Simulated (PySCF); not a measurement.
## Excited-state calculation of Si₂H₅O₂

The run: excited-state calculation of Si₂H₅O₂, multiplicity 2, SMILES O[Si](O)[SiH3]. Method and program: CIS/cc-pVDZ, UHF (PySCF 2.14.0).

The geometry comes from this level: PBE0-D4/def2-TZVP.

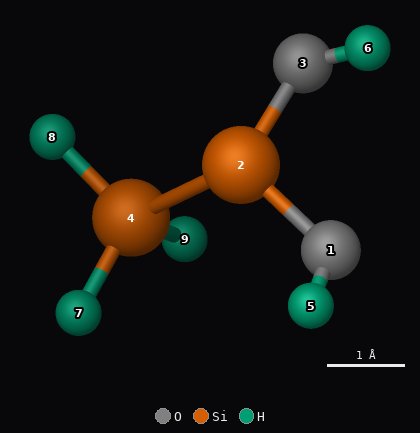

The structure as given in the input (ball-and-stick view, seen at a tilt; atoms are numbered from 1 in the order of the input). Bond lengths as drawn: H–O 0.96 Å, H–Si 1.49 Å, O–Si 1.65 to 1.66 Å and Si–Si 2.36 Å.

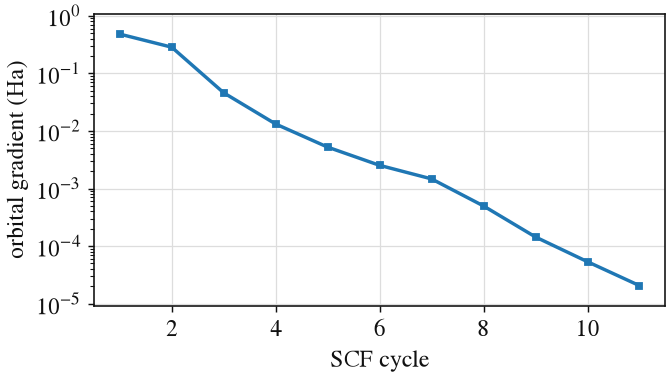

Convergence of the self-consistent field: orbital gradient against the SCF cycle. The residual falls at every step.

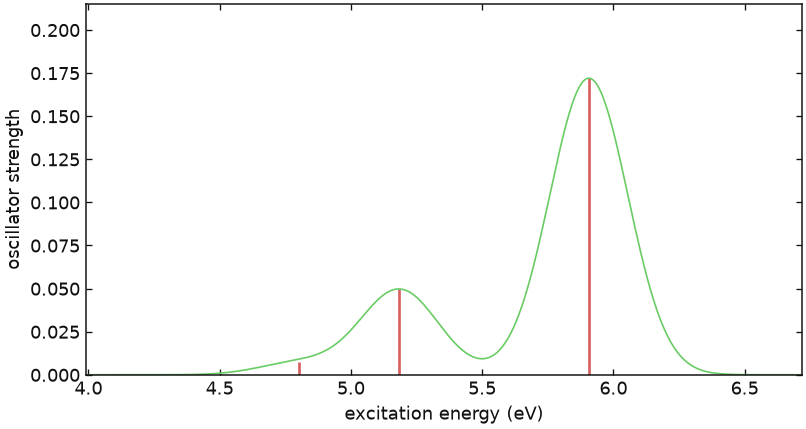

Computed excitations as sticks (degenerate states added up, dark ones marked on the axis), with a Gaussian envelope of 0.35 eV full width at half maximum, scaled to the tallest. Of the 3 states the lowest lies at 4.80 eV (f = 0.007); the strongest line is at 5.91 eV, or 210 nm (f = 0.172).

These pictures come from the run below.

**Input (run.py)**
```python
from pyscf import gto, tdscf

mol = gto.M(
    atom='''
O     -2.120462     3.065892    -0.505313
Si     0.045542     1.005712    -1.447152
O      2.783945     2.407133    -0.993618
Si     0.121509    -2.752386     0.967729
H     -3.817814     2.786023    -1.075443
H      2.846305     4.199538    -1.268006
H     -2.397307    -3.974661     0.685215
H      2.070384    -4.469202    -0.103746
H      0.635137    -2.355544     3.708021
''',
    basis='cc-pvdz',
    unit='bohr',
    max_memory=1860,
    charge=0,
    spin=1,
    verbose=4,
)

mf = mol.UHF()
mf.conv_tol = 1e-08
mf.kernel()

e_final = mf.e_tot
print('Final energy', e_final)

td = mf.TDA()
td.nstates = 3
td.kernel()
td.analyze()
roots = td.e * 27.211386
osc = td.oscillator_strength()
print('state   eV      nm      f')
for i, (w, f) in enumerate(zip(roots, osc), 1):
    print('%3d %9.4f %8.1f %9.5f' % (i, w, 1239.842 / w, f))
```

Run as:
```bash
OMP_NUM_THREADS=1 python run.py
```

**Output**
```
PySCF version 2.14.0

[INPUT] num. atoms = 9
[INPUT] num. electrons = 49
[INPUT] charge = 0
[INPUT] spin (= nelec alpha-beta = 2S) = 1
[INPUT] symmetry False subgroup None
[INPUT] Mole.unit = bohr
[INPUT] Symbol           X                Y                Z      unit          X                Y                Z       unit  Magmom
[INPUT]  1 O     -1.122100167022   1.622400177542  -0.267400123982 AA   -2.120462000000   3.065892000000  -0.505313000000 Bohr   0.0
[INPUT]  2 Si     0.024099788540   0.532199871149  -0.765799859137 AA    0.045542000000   1.005712000000  -1.447152000000 Bohr   0.0
[INPUT]  3 O      1.473200250455   1.273799927253  -0.525800001960 AA    2.783945000000   2.407133000000  -0.993618000000 Bohr   0.0
[INPUT]  4 Si     0.064299793722  -1.456499946855   0.512100133146 AA    0.121509000000  -2.752386000000   0.967729000000 Bohr   0.0
[INPUT]  5 H     -2.020300164331   1.474299880699  -0.569099927243 AA   -3.817814000000   2.786023000000  -1.075443000000 Bohr   0.0
[INPUT]  6 H      1.506199741328   2.222299805993  -0.670999878510 AA    2.846305000000   4.199538000000  -1.268006000000 Bohr   0.0
[INPUT]  7 H     -1.268600231979  -2.103300022332   0.362600162581 AA   -2.397307000000  -3.974661000000   0.685215000000 Bohr   0.0
[INPUT]  8 H      1.095600030653  -2.364999849398  -0.054900018924 AA    2.070384000000  -4.469202000000  -0.103746000000 Bohr   0.0
[INPUT]  9 H      0.336100026212  -1.246500204119   1.962200210813 AA    0.635137000000  -2.355544000000   3.708021000000 Bohr   0.0

nuclear repulsion = 215.934767933042
number of shells = 35
number of NR pGTOs = 169
number of NR cGTOs = 89
basis = cc-pvdz
ecp = {}

******** <class 'pyscf.scf.uhf.UHF'> ********
method = UHF
initial guess = minao
damping factor = 0
level_shift factor = 0
DIIS = <class 'pyscf.scf.diis.CDIIS'>
diis_start_cycle = 1
diis_space = 8
diis_damp = 0
SCF conv_tol = 1e-08
SCF conv_tol_grad = None
SCF max_cycles = 50
direct_scf = True
direct_scf_tol = 1e-13
number electrons alpha = 25  beta = 24
Set gradient conv threshold to 0.0001
init E= -730.569640560705
  alpha nocc = 25  HOMO = -0.0984936908754657  LUMO = 0.0632419526461572
  beta  nocc = 24  HOMO = -0.353709579067036  LUMO = -0.0984936908754657

WARN: HOMO -0.0984936908754657 >= LUMO -0.0984936908754657

cycle= 1 E= -730.421634665945  delta_E= 0.148  |g|= 0.481  |ddm|= 1.84
  alpha nocc = 25  HOMO = -0.276637556298849  LUMO = 0.125771664303374
  beta  nocc = 24  HOMO = -0.400455563254583  LUMO = 0.0276798775624538
  HOMO = -0.276637556299  LUMO = 0.0276798775625  gap/eV = 8.28090
cycle= 2 E= -730.506629535273  delta_E= -0.085  |g|= 0.285  |ddm|= 0.528
  alpha nocc = 25  HOMO = -0.284996119657938  LUMO = 0.135636237104739
  beta  nocc = 24  HOMO = -0.413310792601025  LUMO = 0.0468444248484219
  HOMO = -0.284996119658  LUMO = 0.0468444248484  gap/eV = 9.02984
cycle= 3 E= -730.539559030445  delta_E= -0.0329  |g|= 0.046  |ddm|= 0.204
  alpha nocc = 25  HOMO = -0.291164217120523  LUMO = 0.143609600506178
  beta  nocc = 24  HOMO = -0.410175889179645  LUMO = 0.06384394050355
  HOMO = -0.291164217121  LUMO = 0.0638439405036  gap/eV = 9.66026
cycle= 4 E= -730.542423587344  delta_E= -0.00286  |g|= 0.0132  |ddm|= 0.101
  alpha nocc = 25  HOMO = -0.296982168949408  LUMO = 0.142464385910709
  beta  nocc = 24  HOMO = -0.413916592834062  LUMO = 0.0659993588585319
  HOMO = -0.296982168949  LUMO = 0.0659993588585  gap/eV = 9.87723
cycle= 5 E= -730.542847362766  delta_E= -0.000424  |g|= 0.00524  |ddm|= 0.0456
  alpha nocc = 25  HOMO = -0.298056204493874  LUMO = 0.142774316284603
  beta  nocc = 24  HOMO = -0.413883217858143  LUMO = 0.0672456311447815
  HOMO = -0.298056204494  LUMO = 0.0672456311448  gap/eV = 9.94037
cycle= 6 E= -730.542935044201  delta_E= -8.77e-05  |g|= 0.00253  |ddm|= 0.0207
  alpha nocc = 25  HOMO = -0.298342970923518  LUMO = 0.14276115800382
  beta  nocc = 24  HOMO = -0.414040633896567  LUMO = 0.0674429295554284
  HOMO = -0.298342970924  LUMO = 0.0674429295554  gap/eV = 9.95354
cycle= 7 E= -730.542951563589  delta_E= -1.65e-05  |g|= 0.00147  |ddm|= 0.00728
  alpha nocc = 25  HOMO = -0.298424829819568  LUMO = 0.14279086604643
  beta  nocc = 24  HOMO = -0.41404327143362  LUMO = 0.0674948821191306
  HOMO = -0.29842482982  LUMO = 0.0674948821191  gap/eV = 9.95718
cycle= 8 E= -730.542958302915  delta_E= -6.74e-06  |g|= 0.000498  |ddm|= 0.00589
  alpha nocc = 25  HOMO = -0.298298840031026  LUMO = 0.14283073822886
  beta  nocc = 24  HOMO = -0.413907197183089  LUMO = 0.0674791520195952
  HOMO = -0.298298840031  LUMO = 0.0674791520196  gap/eV = 9.95333
cycle= 9 E= -730.542959149889  delta_E= -8.47e-07  |g|= 0.000144  |ddm|= 0.0022
  alpha nocc = 25  HOMO = -0.298314261583988  LUMO = 0.142810539661304
  beta  nocc = 24  HOMO = -0.413914699579322  LUMO = 0.0674547738086066
  HOMO = -0.298314261584  LUMO = 0.0674547738086  gap/eV = 9.95308
cycle= 10 E= -730.542959208444  delta_E= -5.86e-08  |g|= 5.36e-05  |ddm|= 0.000521
  alpha nocc = 25  HOMO = -0.298305950113647  LUMO = 0.142814341718463
  beta  nocc = 24  HOMO = -0.413896751726518  LUMO = 0.0674619225688993
  HOMO = -0.298305950114  LUMO = 0.0674619225689  gap/eV = 9.95305
cycle= 11 E= -730.542959215895  delta_E= -7.45e-09  |g|= 2.06e-05  |ddm|= 0.000177
  alpha nocc = 25  HOMO = -0.298308399636092  LUMO = 0.142813222922988
  beta  nocc = 24  HOMO = -0.41389836447251  LUMO = 0.067460591969315
  HOMO = -0.298308399636  LUMO = 0.0674605919693  gap/eV = 9.95308
Extra cycle  E= -730.542959216637  delta_E= -7.42e-10  |g|= 1.31e-05  |ddm|= 3.59e-05
converged SCF energy = -730.542959216637  <S^2> = 0.76022622  2S+1 = 2.0102002
Final energy -730.5429592166366

******** <class 'pyscf.tdscf.uhf.TDA'> for <class 'pyscf.scf.uhf.UHF'> ********
nstates = 3
deg_eia_thresh = 1.000e-03
wfnsym = None
conv_tol = 1e-05
eigh lindep = 1e-12
eigh level_shift = 0
eigh max_cycle = 100

Excitation energies (eV)
[4.80238202 5.18416509 5.90630923]

** Excitation energies and oscillator strengths **
      25a ->   26a      0.78302
      25a ->   27a      0.52499
      25a ->   30a     -0.14594
      25a ->   32a     -0.21211
      25a ->   26a     -0.49794
      25a ->   27a      0.73636
      25a ->   29a     -0.13473
      25a ->   33a     -0.16436
      24b ->   25b     -0.33940
      25a ->   26a      0.17890
      25a ->   27a     -0.28914
      24b ->   25b     -0.87585

** Transition electric dipole moments (AU) **
state          X           Y           Z        Dip. S.      Osc.
  1        -0.2379     -0.0521      0.0456      0.0614      0.0072
  2         0.0032     -0.4831      0.3954      0.3897      0.0495
  3        -0.0811      0.6561     -0.8669      1.1887      0.1720

** Transition velocity dipole moments (imaginary part, AU) **
state          X           Y           Z        Dip. S.      Osc.
  1        -0.0377     -0.0066      0.0040      0.0015      0.0056
  2         0.0035     -0.0726      0.0088      0.0054      0.0188
  3        -0.0076      0.1613     -0.0871      0.0337      0.1035

** Transition magnetic dipole moments (imaginary part, AU) **
state          X           Y           Z
  1        -0.0354     -0.9487     -0.0537
  2         0.7631     -0.0572     -0.0833
  3        -0.8853      0.0851      0.1408
state   eV      nm      f
  1    4.8024    258.2   0.00722
  2    5.1842    239.2   0.04950
  3    5.9063    209.9   0.17200
```

**Key numbers**

| quantity | value |
| --- | --- |
| outcome | converged |
| total energy | −730.542959 hartree |
| basis functions | 89 |
| ⟨S²⟩ | 0.760 |
| lowest excitation | 4.80 eV |
| hardware | 1 thread of Arm Neoverse V2, 24 GiB of memory available, shared host |
| wall time | 18 s |
| peak memory | 0.25 GiB |

**Remarks**

Also noted for this run: the logged alpha LUMO, the gap or both are in doubt.
